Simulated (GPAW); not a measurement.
# S/Ta(110): dipole along the normal against field, fitted and tested on a withheld row

System: S/Ta(110), 4 Ta and 1 S in the cell. Cell as run: a = 2.867, b = 2.867, c = 27.431 Å, angles 90.0, 90.0, 70.5°, 5 atoms. From the study “Screening of a field by S/Ta(110)”.

Method: GPAW, PAW setups; slab in vacuum, relaxation; induced dipole against applied field (GPAW 26.7.0). Settings shared by all rows: cutoff 400 eV. The in-plane lattice was kept as typed, which isn't the functional's own and leaves some strain; spin-orbit coupling and temperature are left out.

The table, with one value held back:

```
field (V/Å)  dipole along the normal (e·Å)
       -0.2                        -0.1286
       -0.1                              ?
      -0.05                        -0.0518
          0                        -0.0262
       0.05                        -0.0005
        0.1                         0.0252
        0.2                         0.0766
        0.3                         0.1281
```

Q: Fit the rows given and predict the dipole along the normal at field = -0.1 V/Å.

**Law.** In a weak field the induced dipole is proportional to the field, so the points should lie on a straight line whose intercept is the permanent dipole. In symbols, p = c0 + c1 F, with dipole along the normal in e·Å.

**Fit.** Least squares on 7 rows: the means are 0.0571429 for F and 0.00325714 for the value; the sums about the means are Sxx = 0.162143 and Sxy = 0.0832521. So c1 = Sxy/Sxx = 0.513449 and c0 = 0.00325714 − c1 × 0.0571429 = -0.026083.

```
field (V/Å)  computed       fit  computed − fit
       -0.2   -0.1286  -0.12877         0.00017
      -0.05   -0.0518  -0.05176        -0.00004
          0   -0.0262  -0.02608        -0.00012
       0.05   -0.0005  -0.00041        -0.00009
        0.1    0.0252   0.02526        -0.00006
        0.2    0.0766   0.07661        -0.00001
        0.3    0.1281   0.12795         0.00015
```

The slope, 0.513 e Å²/V, is the response of the cell; times 14.40 eV Å it is a polarisability volume α of 7.39 Å³. Over the cell's area of 7.747 Å², 4πα/A = 12 Å, which in a slab model is d (1 − 1/ε).

**Prediction.** At field = -0.1 V/Å the law predicts -0.07743 e·Å. The computed value is -0.0774 e·Å, within one unit of its last digit of the prediction. The row lies between fitted rows, so this is an interpolation. The miss is of the size of the rounding of the printed values.

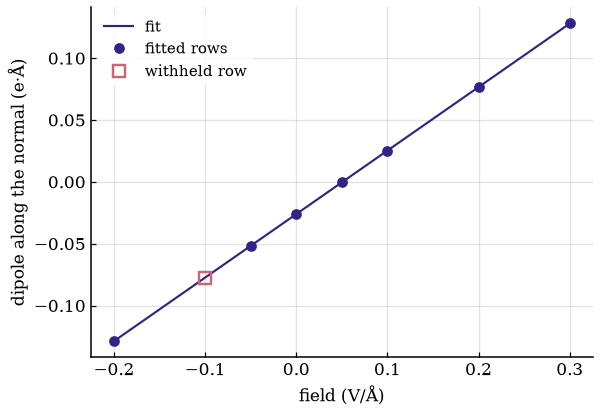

The rows, the fitted law and the withheld row.

Measured cost of this study's runs, whether or not they are used above (GPAW, whole script, PBE, Ta4S, 5 atoms, k-mesh 12×12, cutoff 400 eV): 8 runs, 4.5 to 6.3 min each, on 1 thread of Arm Neoverse V1, shared host.

[Logs are printed without paths, hosts, clocks, repeated set-up lines and the standing remarks that a program may print on its own settings, such as how far it seeks lower states.]

[Hosts, paths, dates, database ids (printed as entryN), source tags and the programs' standing remarks are cut or masked in the printed files.]
